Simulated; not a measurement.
# GaSb: zone-centre modes as displacements

A single layer of GaSb with a hexagonal cell, 0.7 Å from its lowest to its highest nuclei. The arrows show how the atoms move in two of the vibrations at the zone centre; half a period later all arrows turn round. Modes computed with LDA by linear response.

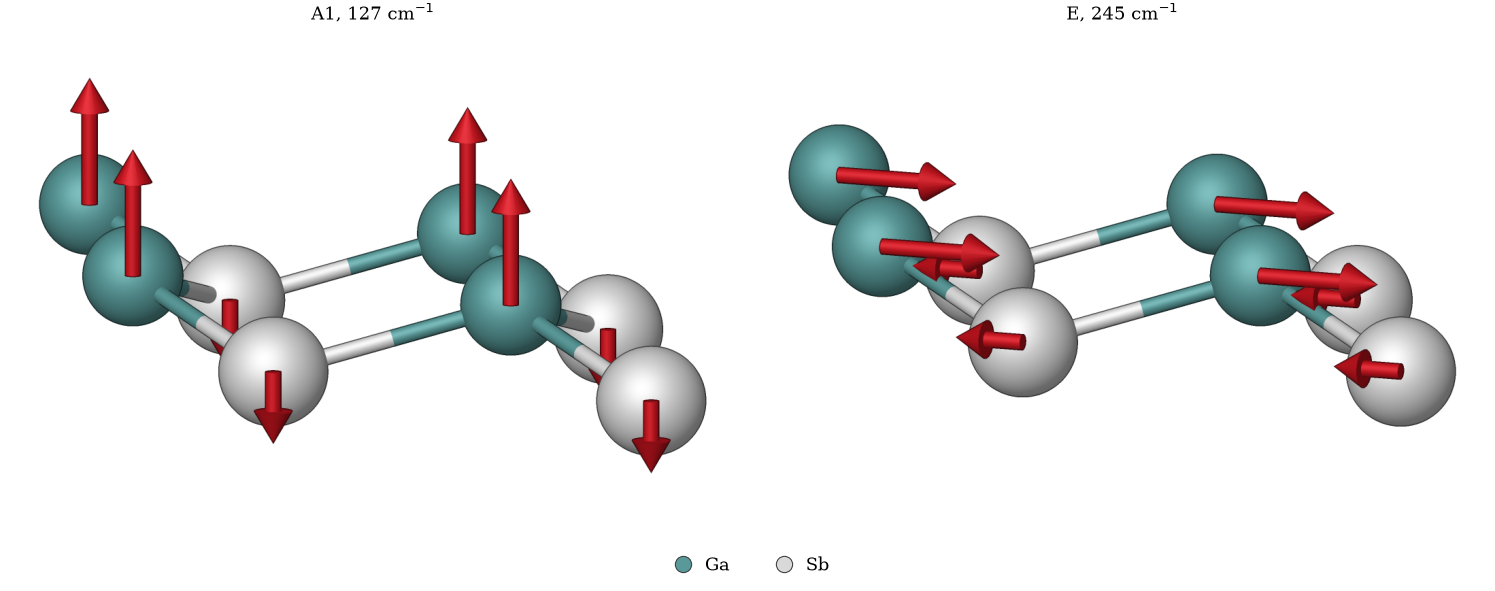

- The A1 mode at 127 cm⁻¹: the Ga and Sb atoms move against each other, Ga 1.7 times as far as Sb, the inverse of their mass ratio.
- The E mode at 245 cm⁻¹ is twofold, so the motion can also point elsewhere; in it the Ga and Sb atoms move against each other, Ga 1.7 times as far as Sb, the inverse of their mass ratio.

Cost of the run (DFPT phonons, LDA, GaSb, 2 atoms, k-mesh 9×9×1, cutoff 420 eV): 26 s of wall time on 4 threads of Arm Neoverse V1, shared host.
